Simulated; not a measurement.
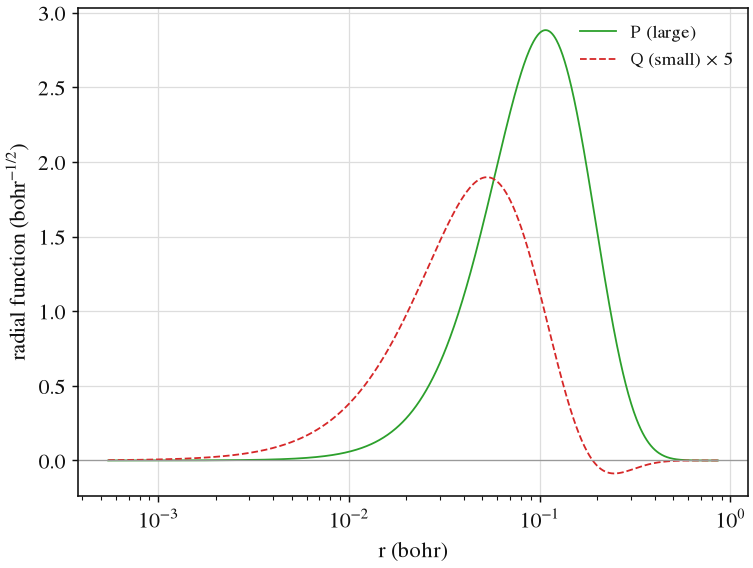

The U⁶⁸⁺ ion; electrons: [Ar] 3d6 (open shells shared over both j by 2j + 1). The calculation used the in-house radial solver at this level: Dirac Kohn-Sham, PBE, spin-unpolarised, spherical densities, finite nucleus.

```
Z 92
configuration [Ar] 3d6 4s0 4p0
relativity Dirac
functional pbe,pbe
spin unpolarised
j_filling average
nucleus finite rms 5.8571 fm
c 137.035999084
```

The plot shows the large and small radial components of one occupied spinor.

Question: Which spinor (n, l, j) is it?

Answer: It is 3d3/2. The spinor has κ = 2: the large component has l = 2 and 0 radial nodes, the small one has l = 1. The small component carries 0.96 % of the norm; ⟨r⟩ = 0.127 bohr and the eigenvalue is −8210 eV. The nodes of P give n − l − 1 and its extent picks the shell; Q has as many nodes as P for κ < 0 and one more for κ > 0.

Timing: the run behind this took 0.07 s on one thread (processor not recorded).
